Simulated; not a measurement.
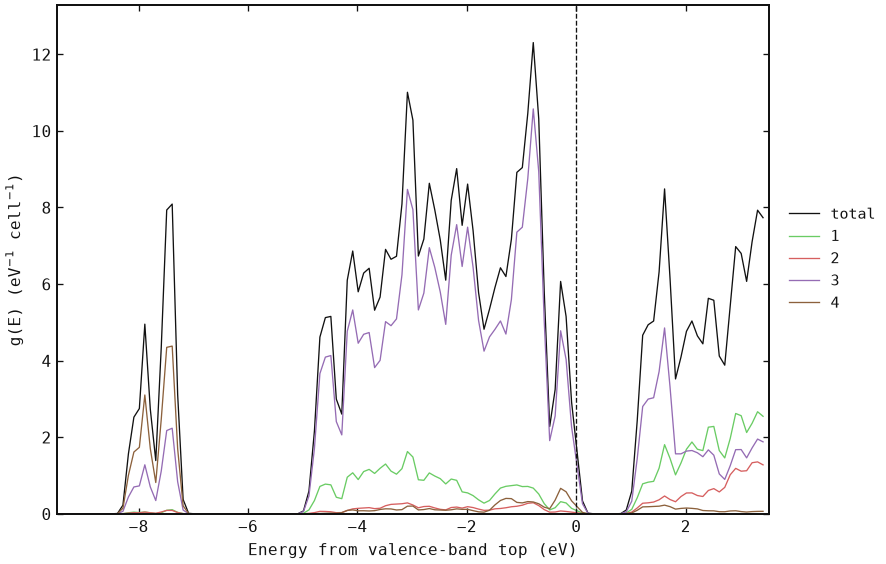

Density of states. Energies are counted from the top of the valence band. The partial curves are projected on Löwdin-orthogonalised atomic shells.

Calculation on K2GeSe3 (amorphous cell), 12 atoms in the cell.

Level of theory: DFT PBEsol, scalar-relativistic, plane waves, PAW, no spin polarisation, 4×4×5 k mesh, 420 eV cutoff, Gaussian smearing of 0.1 eV.

### Assign each number in the legend. The candidates: Ge 4p, Ge 4s, K 4s, Se 4p.

1 is Ge 4p; 2 is K 4s; 3 is Se 4p; 4 is Ge 4s.

### Metal or insulator, going by the density of states?

There is a gap; over the k points computed it is 1.02 eV.

Timing: the PBEsol single point behind this (12 atoms in its input) took 3.6 min on 2 threads of Arm Neoverse N1, with a peak memory of 1.2 GiB. The host was shared, and the program was a development build.
